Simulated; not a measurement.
# Does disorder add resistance in series? Al(111) layers with 75 % Ir

Two lengths of the disordered region are known. What area resistance does the third give?

How it was computed: unnamed code, plane waves with PAW datasets at their recommended cutoffs (420 eV for most), Fermi-Dirac smearing; ballistic transmission by layer matching. The area resistance is RA = A (h/2e²)(1/T − 1/N), with T the zone-mean transmission per spin and N the lead's channels, both averaged over a few energies near the Fermi level; for magnets each spin is taken apart, with h/e², and the two conduct in parallel. Lateral cell 2x2, PBE, a fresh random draw for each length.

The runs, with one result withheld:

| length (Å) | channels N | RA (fΩ m²) |
| --- | --- | --- |
| 9.35 | 5.490 | 1.76 |
| 18.7 | 5.490 | 2.57 |
| 28.0 | 5.510 | ? |

**Estimate by hand.**

Ohm's law makes RA linear in the length: the slope is (2.57 − 1.76)/(18.7 − 9.35) = 0.0862 fΩ m² per Å, or 86 µΩ cm. Then 2.57 + 0.0862 × 9.35. Predicted: 3.37 fΩ m².

Check against the run:

3.68 fΩ m², so the prediction is 8.3 % too low. The three lengths together give 102 µΩ cm. The two increments are 0.81 and 1.1 fΩ m²; with one draw for each length, their difference can't be told from scatter.

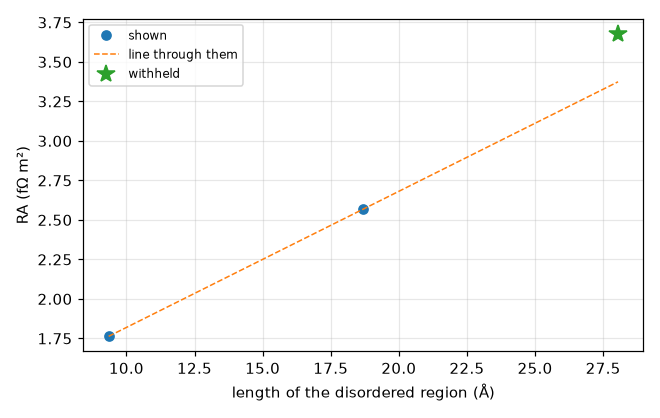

Area resistance against length.

**Limits.** The scatterers repeat sideways with the small cell. The slope is a raw one; a model of isotropic scattering puts it 1.00 times the bulk value over these lengths. Atoms sit unrelaxed on the host's lattice, and the pair may not mix at random in practice. Spin-orbit coupling is left out, which matters for Ir.

Wall times in the study that this comes from, which may hold more runs than are used here (SCF and transmission, PBE, k-mesh 5×5×1, cutoff 420 eV), all on 4 threads of Arm Neoverse V1, shared host:

| formula | atoms | wall time |
| --- | --- | --- |
| Al7Ir3 | 40 | 8.3 min |
| Al4Ir3 | 56 | 13 min |
| AlIr | 72 | 20 min |
